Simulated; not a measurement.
# Single-point calculation of Si₂Cl

System: Si₂Cl, multiplicity 2.
Method: UKS wB97X/6-31++G**.

The geometry comes from this level: r2SCAN-D4/def2-TZVP.

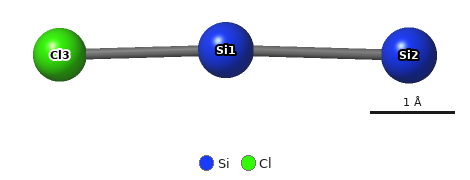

The structure as given in the input (ball-and-stick view, seen on its broad side; atoms are numbered from 1 in the order of the input). Bond lengths as drawn: Cl–Si 2.00 Å and Si–Si 2.20 Å.

**Input file**
```yaml
crystal:
  periodic: [false, false, false]
  atoms:
    - {symbol: Si, position_ang: [0.003784, 0.018866, -0.072395]}
    - {symbol: Si, position_ang: [0.094760, -0.309987, 2.102677]}
    - {symbol: Cl, position_ang: [-0.161825, 0.395088, -2.027253]}
basis:
  gaussian: {orbitals: "6-31++G**"}
magnetization: {spin_polarized: true, initial_magnetization: 1}
hamiltonian: {xc: {name: wB97X}}
charge: 1
output: {forces: true}
```

Hardware: 4 threads of Arm Neoverse V1, 95 GiB of memory available, shared host.

Command:
```bash
dft run in.yaml --threads 4 --pin off --events-out ev --progress --plain --max-ram 3916MiB
```

**What the program printed**
```
Error: YAML parse error: error: line 11 column 1: unknown field `charge`, expected one of crystal, accuracy, basis, kpoints, hamiltonian, magnetization, projection, total_charge, correlation, batch, efield, external_charges, scf, relax, neb, saddle, md, ramp, phonons, dielectric, real_time, elastic, magnetic_configurations, gw, evaluate, workflow, output, checkpoint, execution
  --> <input>:11:1
   |
 9 | magnetization: {spin_polarized: true, initial_magnetization: 1}
10 | hamiltonian: {xc: {name: wB97X}}
11 | charge: 1
   | ^ unknown field `charge`, expected one of crystal, accuracy, basis, kpoints, hamiltonian, magnetization, projection, total_charge, correlation, batch, efield, external_charges, scf, relax, neb, saddle, md, ramp, phonons, dielectric, real_time, elastic, magnetic_configurations, gw, evaluate, workflow, output, checkpoint, execution
12 | output: {forces: true}
   |
```

**Outcome**

| quantity | value |
| --- | --- |
| outcome | refused by the program |

**Diagnosis**

The input was spoiled on purpose: key. The program refused the input: “YAML parse error: error: line 11 column 1: unknown field `charge`, expected one of crystal, accuracy, basis, kpoints, hamiltonian, magnetization, projection, total_charge, correlation, batch, efield, external_charges, scf, relax, neb, saddle, md, ramp, phonons, dielectric, real_time, elastic, magnetic_configurations, …”

Time and hardware: the run behind this (3 atoms in its input) lasted 0.05 s of wall time on 4 threads of Arm Neoverse V1. The machine was shared, so the time is rough. The program was a development build.
